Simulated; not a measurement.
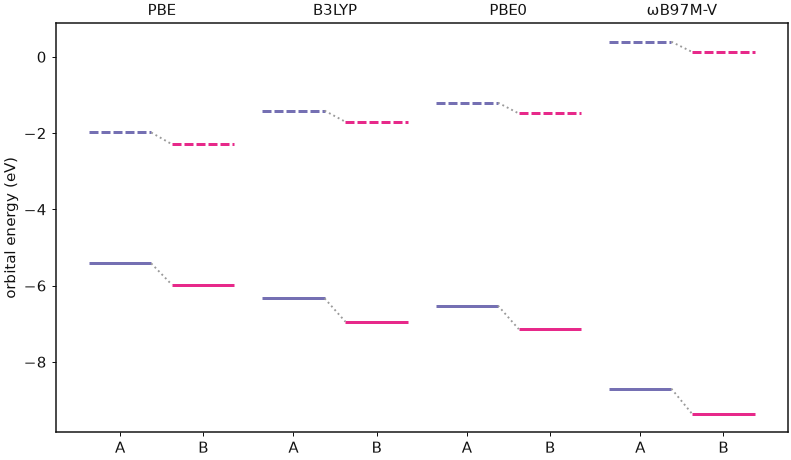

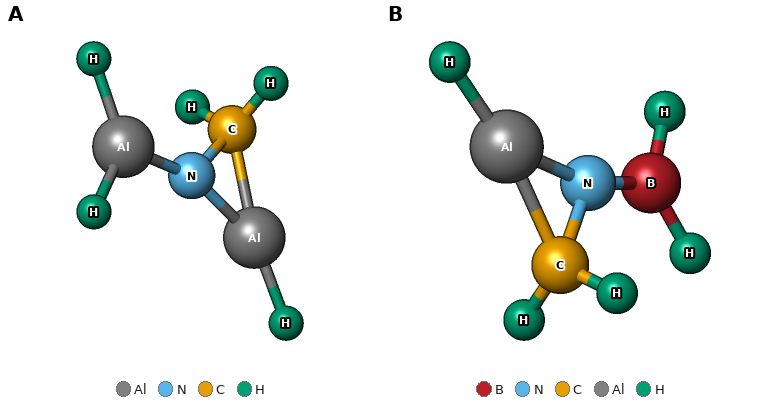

One change: A, CH₅Al₂N (SMILES [AlH2][N]1[CH2][AlH]1), becomes B, CH₅AlBN (SMILES B[N]1[CH2][AlH]1). AlH₂ on N is replaced by BH₂. HOMO (solid) and LUMO (dashed) computed in def2-TZVPP at PBE0-D4/def2-TZVP geometries, both minima by their frequencies, gas phase. Empty levels above zero depend strongly on the basis.

> What does the change do to HOMO and LUMO?

PBE: the HOMO falls by 0.56 eV, the LUMO falls by 0.31 eV, and the separation goes from 3.43 to 3.69 eV. B3LYP: the HOMO falls by 0.61 eV, the LUMO falls by 0.29 eV, and the separation goes from 4.92 to 5.24 eV. PBE0: the HOMO falls by 0.62 eV, the LUMO falls by 0.28 eV, and the separation goes from 5.32 to 5.66 eV. ωB97M-V: the HOMO falls by 0.66 eV, the LUMO falls by 0.27 eV, and the separation goes from 9.10 to 9.49 eV.

> Do the functionals agree on the effect?

They agree on the direction for both levels; the HOMO shift lies between −0.66 and −0.56 eV and the LUMO shift between −0.31 and −0.27 eV, while the separations themselves differ by up to 5.8 eV between functionals.
